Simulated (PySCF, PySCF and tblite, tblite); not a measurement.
# C₄H₇F₃OSi: a path driven as rotation about a bond, and NMR exchange, part 2 of 2

PySCF and tblite. Atoms count from 0. Earlier steps stand in the parts before.

## Step 8: Shieldings, end: revPBE/pcSseg-1

The job: settings as JSON, then the geometry in Å.

```
{"job": {"kind": "nmr", "xc": "revPBE", "basis": "pcSseg-1", "pop": false}, "charge": 0, "multiplicity": 1}
C      0.084148    -2.162798    -0.088310
C      0.278166    -0.849980    -0.086092
C     -0.554531     0.079302    -0.944386
C     -1.811495     0.504286    -0.206816
F     -2.540902     1.372673    -0.930294
F     -1.559486     1.108556     0.960504
F     -2.618078    -0.530892     0.062660
O      1.208558    -0.295989     0.704575
Si     1.928837     1.153298     0.891346
H     -0.667995    -2.617767    -0.703534
H      0.672299    -2.804796     0.540549
H     -0.872094    -0.424660    -1.857995
H      0.008007     0.979206    -1.195558
H      2.863269     0.806942     1.946144
H      0.965711     2.189873     1.255076
H      2.586485     1.534421    -0.364791
```

What it wrote:

```text
coarse grid: 14656 points
cycle   1  E = -820.2595256252  dE =  1.258e+00  |g| = 1.151e+00  |ddm| = 3.646e+00
cycle   2  E = -819.6027603221  dE =  6.568e-01  |g| = 2.250e+00  |ddm| = 2.549e+00
cycle   3  E = -820.4813395596  dE = -8.786e-01  |g| = 2.001e-01  |ddm| = 1.996e+00
cycle   4  E = -820.4880451523  dE = -6.706e-03  |g| = 1.075e-01  |ddm| = 2.354e-01
cycle   5  E = -820.4899538636  dE = -1.909e-03  |g| = 4.025e-02  |ddm| = 1.004e-01
cycle   6  E = -820.4902850762  dE = -3.312e-04  |g| = 1.666e-02  |ddm| = 4.700e-02
cycle   7  E = -820.4903496404  dE = -6.456e-05  |g| = 4.287e-03  |ddm| = 1.478e-02
cycle   8  E = -820.4903533943  dE = -3.754e-06  |g| = 1.026e-03  |ddm| = 3.584e-03
final grid: 140384 points
cycle   9  E = -820.6029164082  dE = -6.726e-05  |g| = 1.753e-02  |ddm| = 4.179e-02
cycle  10  E = -820.6027140249  dE =  2.024e-04  |g| = 3.683e-02  |ddm| = 3.785e-02
cycle  11  E = -820.6029684174  dE = -2.544e-04  |g| = 4.974e-03  |ddm| = 2.955e-02
cycle  12  E = -820.6029745103  dE = -6.093e-06  |g| = 1.342e-03  |ddm| = 5.340e-03
cycle  13  E = -820.6029748575  dE = -3.472e-07  |g| = 3.870e-04  |ddm| = 1.256e-03
cycle  14  E = -820.6029748952  dE = -3.767e-08  |g| = 8.237e-05  |ddm| = 3.993e-04
cycle  15  E = -820.6029748966  dE = -1.390e-09  |g| = 2.254e-05  |ddm| = 8.740e-05
cycle  16  E = -820.6029748966  dE = -7.117e-11  |g| = 8.235e-06  |ddm| = 1.821e-05
converged SCF energy = -820.6029748966

GIAO shielding tensors (ppm)
atom      isotropic    diamagn.    paramagn.     s11        s22        s33       span
  0 C       82.823     254.661    -171.837    -11.566    110.434    149.603    161.169
  1 C       31.059     253.455    -222.397    -70.356     64.286     99.245    169.601
  2 C      137.931     253.856    -115.925    125.804    134.675    153.314     27.510
  3 C       45.499     243.902    -198.404     43.282     46.070     47.144      3.862
  4 F      232.850     471.420    -238.569    147.496    226.056    324.998    177.502
  5 F      242.236     477.275    -235.039    165.841    242.293    318.573    152.732
  6 F      239.023     473.805    -234.782    154.988    240.525    321.556    166.568
  7 O      217.822     397.690    -179.867    113.201    238.385    301.882    188.681
  8 Si     386.032     881.034    -495.002    342.758    357.877    457.462    114.704
  9 H       27.197      31.725      -4.528     24.056     25.807     31.728      7.672
 10 H       26.972      30.821      -3.849     24.022     25.421     31.472      7.450
 11 H       28.766      30.958      -2.193     25.522     28.263     32.511      6.989
 12 H       29.159      32.943      -3.784     26.306     29.433     31.738      5.432
 13 H       26.730      29.433      -2.703     22.926     25.303     31.962      9.035
 14 H       26.405      30.545      -4.141     22.564     26.639     30.012      7.448
 15 H       26.511      29.835      -3.325     23.569     24.591     31.371      7.802
```

It took 36 s on 1 thread of Arm Neoverse V2, shared host; peak memory 0.71 GiB.

In short: HOMO -5.77 eV, LUMO -0.82 eV; dipole 1.91 D.

## Step 9: The path in numbers

The job: settings as JSON, then the geometry in Å.

```
{"job": {"smiles": "C=C(CC(F)(F)F)O[SiH3]", "charge": 0, "mult": 1, "motion": "rotation", "what": "enol ether", "atoms": [1, 7], "drives": [{"terms": [["t", [0, 1, 7, 8], 0.5], ["t", [2, 1, 7, 8], 0.5]], "by": 180, "n": 12}], "study": "path", "level": {"kind": "nmr", "xc": "revPBE", "basis": "pcSseg-1"}, "fields": [90, 400, 500], "first": 5, "seed": 432, "kind": "path"}, "charge": 0, "multiplicity": 1}
C      0.499853    -1.609343    -0.197751
C      0.218043    -0.328922    -0.385167
C     -1.035801     0.133789    -1.097899
C     -2.162051     0.325359    -0.097819
F     -3.286906     0.760036    -0.692990
F     -1.871691     1.214832     0.857209
F     -2.486545    -0.816941     0.526705
O      0.966501     0.701532     0.039251
Si     2.284746     0.814706     0.997820
H     -0.151450    -2.380967    -0.561349
H      1.384872    -1.912235     0.330222
H     -1.368073    -0.598735    -1.833127
H     -0.854926     1.095417    -1.581251
H      2.011871     0.236135     2.312001
H      2.430068     2.260092     0.991290
H      3.413890     0.114186     0.381444
```

What it wrote:

```text
stationary points (kcal/mol above the start)
  n  kind          group   xTB      DFT    lowest mode
  0  minimum      C1       0.00     0.00      21.0
  1  saddle       C1       2.02     2.54     -40.9
  2  minimum      C1       0.98     2.69      33.0

GFN2-xTB energies: T/K, barrier G, reaction G (kcal/mol), k forward, k back (1/s)
 150.00     1.90     1.07   5.34e+09   1.94e+11
 200.00     1.98     1.10   2.86e+10    4.5e+11
 250.00     2.08     1.12   7.95e+10   7.61e+11
 298.15     2.19     1.15   1.55e+11   1.08e+12
 350.00     2.32     1.18   2.61e+11   1.42e+12
 400.00     2.45     1.21   3.81e+11   1.75e+12
 500.00     2.75     1.27   6.54e+11   2.35e+12

revPBE/pcSseg-1 + D3(BJ) energies: T/K, barrier G, reaction G (kcal/mol), k forward, k back (1/s)
 150.00     2.42     2.78   9.18e+08   1.03e+13
 200.00     2.50     2.80   7.63e+09   8.85e+12
 250.00     2.60     2.83   2.76e+10   8.25e+12
 298.15     2.71     2.86    6.4e+10   7.96e+12
 350.00     2.84     2.89   1.23e+11   7.81e+12
 400.00     2.98     2.92   1.97e+11   7.75e+12
 500.00     3.28     2.98   3.85e+11   7.74e+12
```

Barriers by level (kcal/mol; entropies in cal/(mol K)). Zero-point and thermal terms come from xTB in every row. ΔG‡ leaves symmetry out; the rate counts one path; effective ΔG‡, where given, is the barrier that would give that rate by Eyring's equation alone:

```
                   level   ΔE‡  with zero-point   ΔH‡   ΔS‡  ΔG‡ (298 K)  ΔE of reaction  k at 298 K (1/s)  effective ΔG‡
                GFN2-xTB  2.02             1.80  1.35  -2.8         2.19            0.98           1.6e+11           2.19
revPBE/pcSseg-1 + D3(BJ)  2.54             2.32  1.88  -2.8         2.71            2.69                 –              –
```

Where the barrier is not positive, the rates in the log have no meaning.

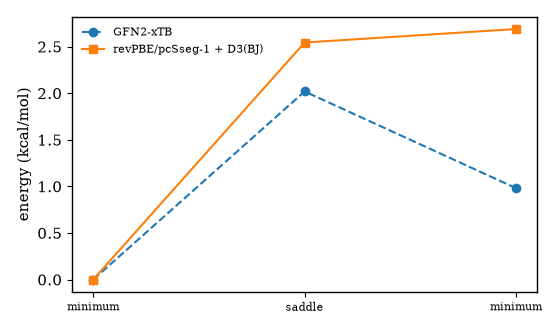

The xTB stationary points, at both levels.

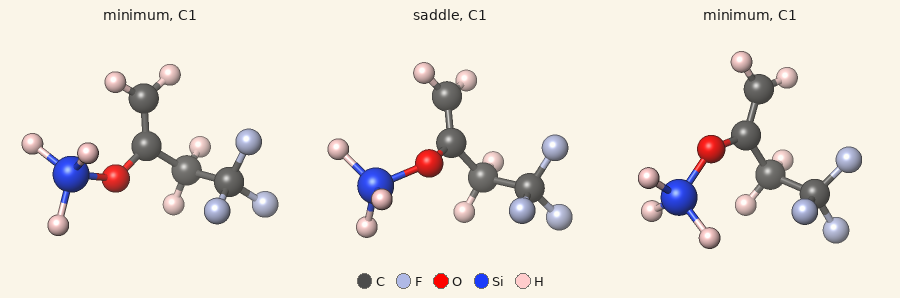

The stationary points in order.

## Step 10: What came out

The summary covers parts 1 to 2.

```
                                quantity                                                    value
                      barrier (GFN2-xTB)                                         ΔE‡ 2.0 kcal/mol
xTB's saddle at revPBE/pcSseg-1 + D3(BJ)  2.5 kcal/mol from the start, 2.3 with zero-point energy
```

In words: On the xTB geometries revPBE/pcSseg-1 + D3(BJ) finds no proper saddle: the saddle lies below the end, so these points are not stationary on its surface. No rate or coalescence follows from it.
